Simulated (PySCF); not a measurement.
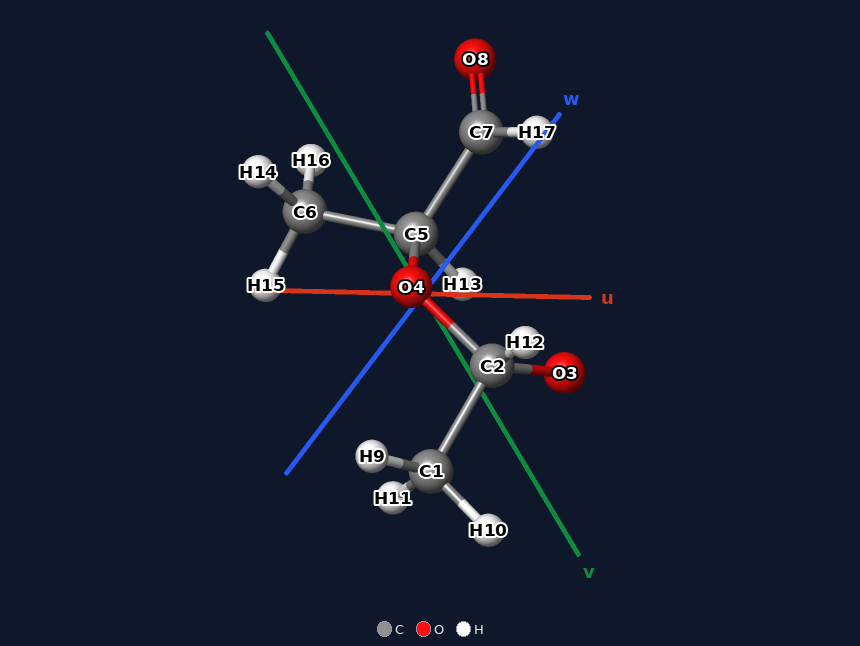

The lines u, v and w are the principal axes of the g tensor. Charge 0, doublet. The computed structure is the end point of a GFN2-xTB optimisation. No frequency run is at hand to confirm it as a minimum. Properties computed with UKS B3LYP, pcH-1 on C H O, non-relativistic, mean-field spin-orbit, GIAO (PySCF 2.14.0).

**Along which axis does g lie farthest from the free-electron value?**

Along u (nearly parallel to the C2–O3 bond): the shift is 18757 ppm.

Give the principal values and shifts.

```
axis        g  shift (ppm)
   u  2.02108        18757
   v  2.00809         5772
   w  2.00207         −246
```

The PySCF run behind this (17 atoms in its input) took 92 s on one thread of Arm Neoverse V2, with a peak memory of 1.1 GiB. The host was shared, so the time is rough.
